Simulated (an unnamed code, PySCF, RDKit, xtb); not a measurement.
**Isomers of C6H3FTi, a sample narrowed down**

A sample of isomers of C6H3FTi is drawn. Aim: find which of them has the lowest free energy at 298.15 K, then its properties. The sample is small against all isomers, and the most stable one of this formula need not be in it. One structure proposed beforehand is put among the starts (marked given), to see whether the search confirms or beats it.

The funnel: GFN2-xTB relaxations, single points with a density functional, relaxations at PBE0-D4/def2-SVP, harmonic vibrations (at GFN2-xTB), and a last energy at a higher level. All values are calculated.

1 further run of the same task is left out (set aside as unsound or not needed).

### 1 Drawing up candidates

Isomers were drawn by moving bonds and hydrogen atoms under normal valences; this is a sample, not all of them. O–O, O–halogen and N–halogen bonds and N–N–N chains are not drawn. That gives 1 candidate.

```csv
label,SMILES,spin
c217,C#[C][Ti]([F])([C]#C)[C]#C,singlet
```

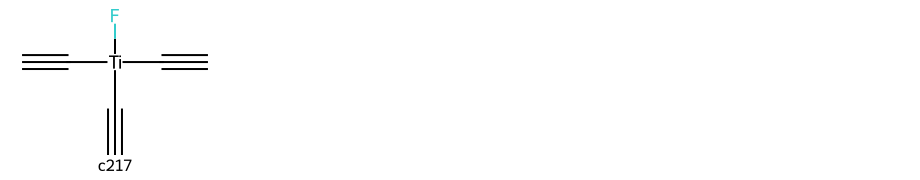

Structural formulas of the candidates.

Candidates are built by distance geometry, with a force field where one applies, in up to four conformers (letters a to d). 6 more come from a given structure, shaken or with two atoms exchanged.

### 2 First filter: tight binding

All 8 starts are relaxed the same way. One of them, c591 (given structure shaken), in full:

File start.xyz:

```xyz
11
c591
C     -0.654577     0.519745     3.205977
C     -0.409651     0.030601     1.577495
C     -0.000343     1.344579    -0.926202
C      1.785338     2.245365    -1.600275
C      0.634356    -2.148144    -0.876546
C      0.878816    -2.705726    -1.357204
F     -2.267369     0.265126    -0.615688
Ti    -0.349712     0.437260    -0.503773
H     -0.812868     0.354949     3.614164
H      1.783822     3.449236    -1.780370
H      1.404990    -4.010219    -1.479544
```

Command:

```console
$ xtb start.xyz --gfn 2 --opt
```

Output, shortened:

```text
* xtb version 6.7.1
[...]
          :  # basis functions                  41          :
[...]
          :  # electrons                        38          :
[...]
          :  Hamiltonian                  GFN2-xTB          :
[...]
          :  net charge                          0          :
          :  unpaired electrons                  0          :
[...]
   *** convergence criteria satisfied after 52 iterations ***
[...]
   *** GEOMETRY OPTIMIZATION CONVERGED AFTER 37 ITERATIONS ***
[...]
   *** convergence criteria satisfied after 3 iterations ***
[...]
         ::                     SUMMARY                     ::
         :::::::::::::::::::::::::::::::::::::::::::::::::::::
         :: total energy             -20.577609922583 Eh    ::
         :: gradient norm              0.000342856414 Eh/a0 ::
         :: HOMO-LUMO gap              2.563593666989 eV    ::
         ::.................................................::
         :: SCC energy               -20.996016800999 Eh    ::
         :: -> isotropic ES            0.043326751530 Eh    ::
         :: -> anisotropic ES         -0.004418911454 Eh    ::
         :: -> anisotropic XC          0.023177334034 Eh    ::
         :: -> dispersion             -0.006932171859 Eh    ::
         :: repulsion energy           0.418406878416 Eh    ::
         :: add. restraining           0.000000000000 Eh    ::
         :: total charge              -0.000000000000 e     ::
         :::::::::::::::::::::::::::::::::::::::::::::::::::::
[...]
        19        2.0000           -0.4024204             -10.9504 (HOMO)
        20                         -0.3082101              -8.3868 (LUMO)
[...]
     #   Z          covCN         q      C6AA      α(0)
     1   6          1.914    -0.068    32.957     9.271
     2   6          1.814    -0.179    36.354     9.742
     3   6          1.814    -0.179    36.352     9.742
     4   6          1.914    -0.068    32.957     9.271
     5   6          1.814    -0.179    36.354     9.742
     6   6          1.914    -0.068    32.957     9.271
     7   9          0.664    -0.400    13.548     4.345
     8  22          3.179     0.921   104.130    24.918
     9   1          0.927     0.073     2.048     2.238
    10   1          0.927     0.073     2.048     2.238
    11   1          0.927     0.073     2.049     2.238
[...]
     #   Z sym  total        # sym  WBO       # sym  WBO       # sym  WBO
 ---------------------------------------------------------------------------
     1   6      3.976 --     2      2.860     9      0.950     8      0.147
     2   6      3.880 --     1      2.860     8      0.916
     3   6      3.880 --     4      2.860     8      0.916
     4   6      3.976 --     3      2.860    10      0.950     8      0.147
     5   6      3.880 --     6      2.860     8      0.916
     6   6      3.976 --     5      2.860    11      0.950     8      0.147
     7   9      1.066 --     8      0.980
     8  22      4.263 --     7      0.980     3      0.916     2      0.916
                             5      0.916     1      0.147     4      0.147
                             6      0.147
     9   1      0.994 --     1      0.950
    10   1      0.994 --     4      0.950
    11   1      0.994 --     6      0.950
[...]
molecular dipole:
                 x           y           z       tot (Debye)
 q only:        0.665      -0.038       0.271
   full:        0.235      -0.014       0.096       0.645
molecular quadrupole (traceless):
[...]
          | TOTAL ENERGY              -20.577609922583 Eh   |
          | GRADIENT NORM               0.000342856414 Eh/α |
          | HOMO-LUMO GAP               2.563593666989 eV   |
           -------------------------------------------------
[...]
```

### 3 What the search left

8 of the 8 relaxations converged; the search merged 7 into others by its test of bonds and energy. 1 distinct structure remains:

```csv
label,start,SMILES after,spin,energy (kcal/mol)
c092,altered,C#[C][Ti]([F])([C]#C)[C]#C,singlet,0.0
```

### 4 Screening with a density functional

A choice of the minima (the low ones first, few conformers of a pattern, up to a cap) and the lowest that fell apart get a single point at r2SCAN-D4/def2-SVP on the tight-binding geometry, and one at HF/STO-3G for comparison. Some singlets are also tried as triplets at the same geometry (label ending in t). The first, c092:

File input.yaml:

```yaml
crystal:
  periodic: [false, false, false]
  atoms:
    - {symbol: C, position_ang: [-0.264284, 0.273647, 3.013186]}
    - {symbol: C, position_ang: [0.059774, 0.008797, 1.877548]}
    - {symbol: C, position_ang: [0.966241, 1.279895, -0.973261]}
    - {symbol: C, position_ang: [1.190444, 2.313192, -1.562537]}
    - {symbol: C, position_ang: [-1.855164, -1.922220, -1.441822]}
    - {symbol: C, position_ang: [-0.931187, -1.359139, -0.899160]}
    - {symbol: F, position_ang: [2.073891, -1.491652, -0.004331]}
    - {symbol: Ti, position_ang: [0.661785, -0.476576, -0.000336]}
    - {symbol: H, position_ang: [-0.552748, 0.509314, 4.003696]}
    - {symbol: H, position_ang: [1.382416, 3.218106, -2.076616]}
    - {symbol: H, position_ang: [-2.665868, -2.410363, -1.915567]}
basis:
  gaussian:
    orbitals: def2-SVP
hamiltonian:
  xc: {name: r2SCAN}
  dispersion: d4
scf:
  lower_state_search: "off"
output: {orbitals: {seedname: orbitals}}
```

Command:

```console
$ dft run input.yaml --threads 2 --pin off --max-ram 6090MiB --events-out events.jsonl --progress --plain --runs-dir runs
```

Output, shortened:

```text
Warning: RAYON_NUM_THREADS=2 ignored (pool sized by the plan → 2); use --threads N
Functional definition: r2SCAN
  name "r2SCAN"
[...]
1650 factors; their error is unknown
[...]
mean field -32083.58163271 eV, -1179.0498779695 hartree, gradient 3.0e-6 eV, S^2 0.000000; 0 other end points of the search recorded, 0 dependent functions left out
reference -32083.58166288 eV, -1179.0498790782 hartree; 35, 35 occupied and 109, 109 virtual orbitals, 1650 factors
Total energy: -32083.65775971 eV, -1179.0526755849 hartree
Checks for a lower state left out: stability, starts, cluster_reference, orbital_swaps, neighbouring_geometries, increment
```

Run time: 3.3 s. Hardware: 2 threads of Arm Neoverse V2, shared host; peak memory 0.2 GiB.

Relative energies in kcal/mol, each column from its lowest structure that stays in one piece:

```csv
label,SMILES,spin,GFN2-xTB,HF/STO-3G,r2SCAN-D4/def2-SVP
c092,C#[C][Ti]([F])([C]#C)[C]#C,singlet,0.0,0.0,0.0
c092t,C#[C][Ti]([F])([C]#C)[C]#C,triplet,–,–,68.8
```

### 5 Third filter: density-functional geometries

2 candidates are relaxed at PBE0-D4/def2-SVP (chosen among the lowest in one piece, with other spins of them). The first, c092:

File input.yaml:

```yaml
basis:
  gaussian:
    orbitals: def2-SVP
crystal:
  periodic: [false, false, false]
  atoms:
    - symbol: C
      position_ang: [-0.264284, 0.273647, 3.013186]
    - symbol: C
      position_ang: [0.059774, 0.008797, 1.877548]
    - symbol: C
      position_ang: [0.966241, 1.279895, -0.973261]
    - symbol: C
      position_ang: [1.190444, 2.313192, -1.562537]
    - symbol: C
      position_ang: [-1.855164, -1.922220, -1.441822]
    - symbol: C
      position_ang: [-0.931187, -1.359139, -0.899160]
    - symbol: F
      position_ang: [2.073891, -1.491652, -0.004331]
    - symbol: Ti
      position_ang: [0.661785, -0.476576, -0.000336]
    - symbol: H
      position_ang: [-0.552748, 0.509314, 4.003696]
    - symbol: H
      position_ang: [1.382416, 3.218106, -2.076616]
    - symbol: H
      position_ang: [-2.665868, -2.410363, -1.915567]
hamiltonian:
  xc: pbe0
  dispersion: d4
scf:
  lower_state_search: "off"
relax:
  f_tol: 0.006
```

Command:

```console
$ dft run input.yaml --threads 2 --pin off --max-ram 6090MiB --events-out events.jsonl --progress --plain --runs-dir runs
```

Output, shortened:

```text
Warning: RAYON_NUM_THREADS=2 ignored (pool sized by the plan → 2); use --threads N
[...]
Functional definition: PBE0
  name "PBE0"
[...]
1692 factors; integrals over basis functions are off by at most 2.3e-4 eV
[...]
mean field -32072.89323505 eV, -1178.6570866003 hartree, gradient 5.3e-6 eV, S^2 0.000000; 0 other end points of the search recorded, 0 dependent functions left out
[...]
reference -32072.89329706 eV, -1178.6570888792 hartree; 35, 35 occupied and 109, 109 virtual orbitals, 1692 factors
relax step   1: F+E_penalty+E_count = -32073.14079810 eV  Δ(F+E_penalty+E_count) = +0.000e0 eV  max|allowed force component| = 2.019e0 eV/Å  Δτ_max = 0.0000 Å  (19 SCF iters, accepted)
[...]
relax step   5: F+E_penalty+E_count = -32073.24134302 eV  Δ(F+E_penalty+E_count) = -5.284e-4 eV  max|allowed force component| = 9.361e-3 eV/Å  Δτ_max = 0.0095 Å  (17 SCF iters, accepted)
[...]
Atom 2 at     0.991131     1.257065    -0.971711 Å, force    -0.000188    -0.001350     0.000696 eV/Å
Atom 3 at     1.199012     2.310566    -1.564921 Å, force     0.000734     0.002946    -0.001700 eV/Å
Atom 4 at    -1.850066    -1.929593    -1.444615 Å, force    -0.002598    -0.001663    -0.001568 eV/Å
Atom 5 at    -0.902162    -1.375812    -0.897092 Å, force     0.001298     0.000532     0.000684 eV/Å
Atom 6 at     2.031668    -1.461896    -0.003318 Å, force    -0.001009     0.000644    -0.000017 eV/Å
Atom 7 at     0.632989    -0.456078     0.000197 Å, force     0.001536    -0.001007     0.000017 eV/Å
Atom 8 at    -0.561761     0.516788     4.021143 Å, force     0.000206    -0.000182    -0.001316 eV/Å
Atom 9 at     1.379113     3.236556    -2.085404 Å, force    -0.000468    -0.001070     0.000696 eV/Å
Atom 10 at    -2.684057    -2.413827    -1.925001 Å, force     0.000861     0.000795     0.000588 eV/Å
Dipole moment:    -0.300709     0.216208     0.000803 e Å
Checks for a lower state left out: stability, starts, cluster_reference, orbital_swaps, neighbouring_geometries, increment
```

It took 24 s on 2 threads of Arm Neoverse V2, shared host; peak memory 0.39 GiB.

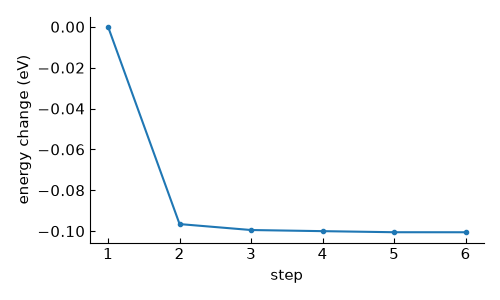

Energy along the run, all evaluated steps.

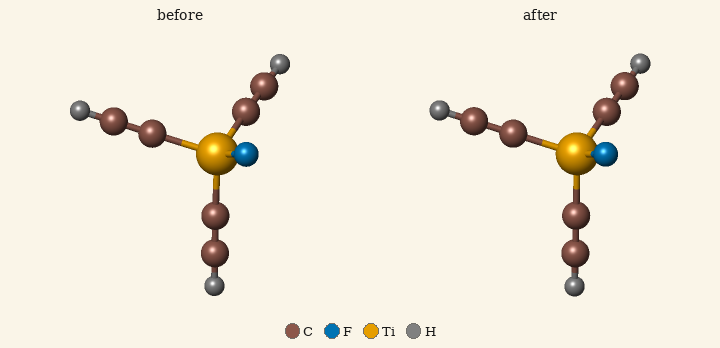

Before and after, at one scale.

After the run. Bond lengths: C1–C2 1.227 Å, C3–C4 1.227 Å, C5–C6 1.227 Å, C2–Ti8 2.002 Å, C3–Ti8 2.002 Å, C6–Ti8 2.002 Å, F7–Ti8 1.723 Å, C1–H9 1.077 Å, C4–H10 1.077 Å, C5–H11 1.077 Å. Some angles: C1–C2–Ti8 179.4°, C4–C3–Ti8 179.4°, C5–C6–Ti8 179.4°, C2–Ti8–C3 108.2°, C2–Ti8–C6 108.2°, C2–Ti8–F7 110.7°, C3–Ti8–C6 108.2°, C3–Ti8–F7 110.7°, C6–Ti8–F7 110.7°, C2–C1–H9 179.9°.

### 6 The relaxed candidates

```csv
label,spin,r2SCAN-D4/def2-SVP (kcal/mol),"PBE0-D4/def2-SVP, relaxed (kcal/mol)",time,note
c092t,triplet,68.8,0.0,11 min,rearranged to [CH][C][Ti]12([F])[CH][C]1[C]2[CH] ‡
c092,singlet,0.0,2.4,24 s,
```

‡ marks the bonded skeleton alone, with all bonds drawn single: no Lewis structure was assigned that passes a check against the bond lengths.

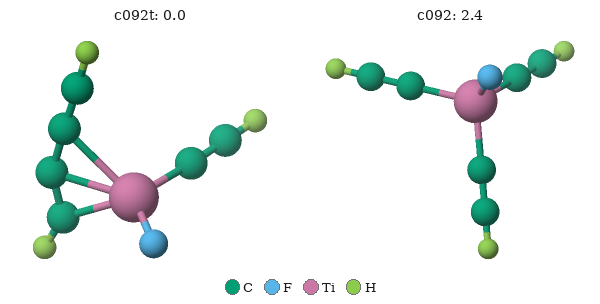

The relaxed structures, with energies at PBE0-D4/def2-SVP in kcal/mol.

### 7 Harmonic analysis of the finalists

The lowest few go on as finalists. In this search the thermal terms come from GFN2-xTB at its own nearest minimum. The first, c092:

File start.xyz:

```xyz
11
c092
C     -0.257409     0.269559     3.017628
C      0.086841    -0.010327     1.873893
C      0.991131     1.257065    -0.971711
C      1.199012     2.310566    -1.564921
C     -1.850066    -1.929593    -1.444615
C     -0.902162    -1.375812    -0.897092
F      2.031668    -1.461896    -0.003318
Ti     0.632989    -0.456078     0.000197
H     -0.561761     0.516788     4.021143
H      1.379113     3.236556    -2.085404
H     -2.684057    -2.413827    -1.925001
```

Command:

```console
$ xtb start.xyz --gfn 2 --ohess tight
```

Output, shortened:

```text
* xtb version 6.7.1
[...]
          :  # basis functions                  41          :
[...]
          :  # electrons                        38          :
[...]
          :  Hamiltonian                  GFN2-xTB          :
[...]
          :  net charge                          0          :
          :  unpaired electrons                  0          :
[...]
   *** convergence criteria satisfied after 13 iterations ***
[...]
   *** GEOMETRY OPTIMIZATION CONVERGED AFTER 10 ITERATIONS ***
[...]
   *** convergence criteria satisfied after 3 iterations ***
[...]
         ::                     SUMMARY                     ::
         :::::::::::::::::::::::::::::::::::::::::::::::::::::
         :: total energy             -20.577607934643 Eh    ::
         :: gradient norm              0.000344922567 Eh/a0 ::
         :: HOMO-LUMO gap              2.563688791496 eV    ::
         ::.................................................::
         :: SCC energy               -20.996152787580 Eh    ::
         :: -> isotropic ES            0.043337441037 Eh    ::
         :: -> anisotropic ES         -0.004381893746 Eh    ::
         :: -> anisotropic XC          0.023159242429 Eh    ::
         :: -> dispersion             -0.006935759653 Eh    ::
         :: repulsion energy           0.418544852937 Eh    ::
         :: add. restraining           0.000000000000 Eh    ::
         :: total charge              -0.000000000000 e     ::
         :::::::::::::::::::::::::::::::::::::::::::::::::::::
[...]
        19        2.0000           -0.4024284             -10.9506 (HOMO)
        20                         -0.3082147              -8.3869 (LUMO)
[...]
molecular dipole:
                 x           y           z       tot (Debye)
 q only:       -0.586       0.421       0.001
   full:       -0.213       0.153       0.000       0.667
molecular quadrupole (traceless):
[...]
          | TOTAL ENERGY              -20.577607934632 Eh   |
          | TOTAL ENTHALPY            -20.510609973748 Eh   |
          | TOTAL FREE ENERGY         -20.560381970534 Eh   |
          | GRADIENT NORM               0.000344950844 Eh/α |
[...]
```

### 8 Thermal terms of the finalists

As xtb prints them, at 298.15 K, with its own treatment of low modes:

```csv
label,SMILES,spin,lowest mode (cm⁻¹),zero-point (kcal/mol),G − E (kcal/mol)
c092t,[CH][C][Ti]12([F])[CH][C]1[C]2[CH] ‡,triplet,42,34.0,10.8
c092,C#[C][Ti]([F])([C]#C)[C]#C,singlet,59,34.1,10.8
```

‡ marks the bonded skeleton alone, with all bonds drawn single: no Lewis structure was assigned that passes a check against the bond lengths.

### 9 The final energy

Each finalist gets a single point at CCSD(T)/def2-SVP.

c092t, CCSD(T)/def2-SVP:

File input.yaml:

```yaml
crystal:
  periodic: [false, false, false]
  atoms:
    - {symbol: C, position_ang: [0.171686, 0.317325, 2.131352]}
    - {symbol: C, position_ang: [0.312481, 1.261526, 1.275488]}
    - {symbol: C, position_ang: [0.551926, 1.717521, 0.023787]}
    - {symbol: C, position_ang: [0.724940, 2.108190, -1.137787]}
    - {symbol: C, position_ang: [-1.812914, -1.893305, -1.419303]}
    - {symbol: C, position_ang: [-0.887536, -1.491981, -0.718766]}
    - {symbol: F, position_ang: [2.133117, -1.758934, 0.497577]}
    - {symbol: Ti, position_ang: [0.705838, -0.745732, 0.346907]}
    - {symbol: H, position_ang: [-0.075095, 0.195739, 3.185338]}
    - {symbol: H, position_ang: [0.866172, 2.483963, -2.135337]}
    - {symbol: H, position_ang: [-2.625317, -2.251313, -2.028454]}
basis:
  gaussian:
    orbitals: def2-SVP
magnetization:
  spin_polarized: true
  initial_magnetization: 2
correlation:
  method: ccsd_t
  frozen_orbitals: {C: 1, F: 1, Ti: 5, H: 0}
scf:
  omitted_lower_state_checks: [cluster_reference]
```

Command:

```console
$ dft run input.yaml --threads 2 --pin off --max-ram 6090MiB --events-out events.jsonl --progress --plain --runs-dir runs
```

Output, shortened:

```text
Warning: RAYON_NUM_THREADS=2 ignored (pool sized by the plan → 2); use --threads N
Functional definition: HF
  name "HF"
[...]
1507 factors; integrals over basis functions are off by at most 1.3e-3 eV
[...]
mean field -32009.49283235 eV, -1176.3271647754 hartree, gradient 2.9e-6 eV, S^2 2.567777; 17 other end points of the search recorded, 0 dependent functions left out
12 core orbitals not correlated: weight in the atoms' cores, before any rotation towards them, 1.000 or more for the frozen orbitals, at most 0.000 for the correlated occupied ones
reference -32009.49283235 eV, -1176.3271647754 hartree; 24, 22 occupied and 108, 110 virtual orbitals, 1507 factors
second order -30.73175475 eV of doubles, -0.00000000 eV of singles
cycle   1  -30.93454522 eV  change   -2.0e-1 eV  update   2.0e-1
[...]
cycle  25  -32.85314021 eV  change    5.4e-5 eV  update   5.1e-5
perturbative correction -1.52622378 eV, -0.0560876894 hartree
Total energy: -32043.87219634 eV, -1177.5905830988 hartree
Checks for a lower state left out: cluster_reference
```

Wall time 6.7 min (2 threads of Arm Neoverse V2, shared host); peak memory 3.3 GiB.

### 10 c092t at MP2/def2-TZVPP

input.yaml, as its differences from that of step 9:

```diff
@@ -16,3 +16,3 @@
   gaussian:
-    orbitals: def2-SVP
+    orbitals: def2-TZVPP
 magnetization:
@@ -21,5 +21,3 @@
 correlation:
-  method: ccsd_t
+  method: mp2
   frozen_orbitals: {C: 1, F: 1, Ti: 5, H: 0}
-scf:
-  omitted_lower_state_checks: [cluster_reference]
```

Command:

```console
$ dft run input.yaml --threads 2 --pin off --max-ram 6090MiB --events-out events.jsonl --progress --plain --runs-dir runs
```

Output, shortened:

```text
Warning: RAYON_NUM_THREADS=2 ignored (pool sized by the plan → 2); use --threads N
[... 2 set-up lines as earlier in the session ...]
[...]
2050 factors; integrals over basis functions are off by at most 1.0e-3 eV
[...]
mean field -32023.25828675 eV, -1176.8330358940 hartree, gradient 2.0e-6 eV, S^2 2.545110; 17 other end points of the search recorded, 0 dependent functions left out
12 core orbitals not correlated: weight in the atoms' cores, before any rotation towards them, 1.000 or more for the frozen orbitals, at most 0.000 for the correlated occupied ones
reference -32023.25828675 eV, -1176.8330358940 hartree; 24, 22 occupied and 287, 289 virtual orbitals, 2050 factors
second order -39.91972486 eV of doubles, -0.00000000 eV of singles
Total energy: -32063.17801161 eV, -1178.3000587241 hartree
```

Run time: 5 min. Hardware: 2 threads of Arm Neoverse V2, shared host; peak memory 1.6 GiB.

### 11 c092 at CCSD(T)/def2-SVP

File input.yaml:

```yaml
basis:
  gaussian:
    orbitals: def2-SVP
crystal:
  periodic: [false, false, false]
  atoms:
    - {symbol: C, position_ang: [-0.257409, 0.269559, 3.017628]}
    - {symbol: C, position_ang: [0.086841, -0.010327, 1.873893]}
    - {symbol: C, position_ang: [0.991131, 1.257065, -0.971711]}
    - {symbol: C, position_ang: [1.199012, 2.310566, -1.564921]}
    - {symbol: C, position_ang: [-1.850066, -1.929593, -1.444615]}
    - {symbol: C, position_ang: [-0.902162, -1.375812, -0.897092]}
    - {symbol: F, position_ang: [2.031668, -1.461896, -0.003318]}
    - {symbol: Ti, position_ang: [0.632989, -0.456078, 0.000197]}
    - {symbol: H, position_ang: [-0.561761, 0.516788, 4.021143]}
    - {symbol: H, position_ang: [1.379113, 3.236556, -2.085404]}
    - {symbol: H, position_ang: [-2.684057, -2.413827, -1.925001]}
magnetization:
  spin_polarized: false
correlation:
  method: ccsd_t
  frozen_orbitals: {C: 1, F: 1, Ti: 5, H: 0}
```

Command:

```console
$ dft run input.yaml --threads 2 --pin off --max-ram 6090MiB --events-out events.jsonl --progress --plain --runs-dir runs
```

Output, shortened:

```text
Warning: RAYON_NUM_THREADS=2 ignored (pool sized by the plan → 2); use --threads N
[... 2 set-up lines as earlier in the session ...]
[...]
1505 factors; integrals over basis functions are off by at most 1.2e-3 eV
[...]
mean field -32008.34895926 eV, -1176.2851282145 hartree, gradient 3.5e-6 eV, S^2 0.000000; 0 other end points of the search recorded, 0 dependent functions left out; unrestricted orbitals would lower it
12 core orbitals not correlated: weight in the atoms' cores, before any rotation towards them, 1.000 or more for the frozen orbitals, at most 0.000 for the correlated occupied ones
reference -32008.34895926 eV, -1176.2851282145 hartree; 23, 23 occupied and 109, 109 virtual orbitals, 1505 factors
second order -33.87061212 eV of doubles, -0.00000000 eV of singles
cycle   1  -32.70261473 eV  change     1.2e0 eV  update   2.5e-1
[...]
cycle  13  -34.44470911 eV  change   -1.6e-5 eV  update   1.1e-5
perturbative correction -1.83545200 eV, -0.0674516169 hartree
Total energy: -32044.62912037 eV, -1177.6183995439 hartree
```

It took 62 s on 2 threads of Arm Neoverse V2, shared host; peak memory 1.3 GiB.

The reference is strongly spin-contaminated for c092t (⟨S²⟩ 2.57), c092t (⟨S²⟩ 2.55), so the correlated energies there are unreliable.

For c092 the log finds that unrestricted Hartree-Fock orbitals lie lower, a sign to watch the closed-shell reference there.

[end of part 1 of 2]
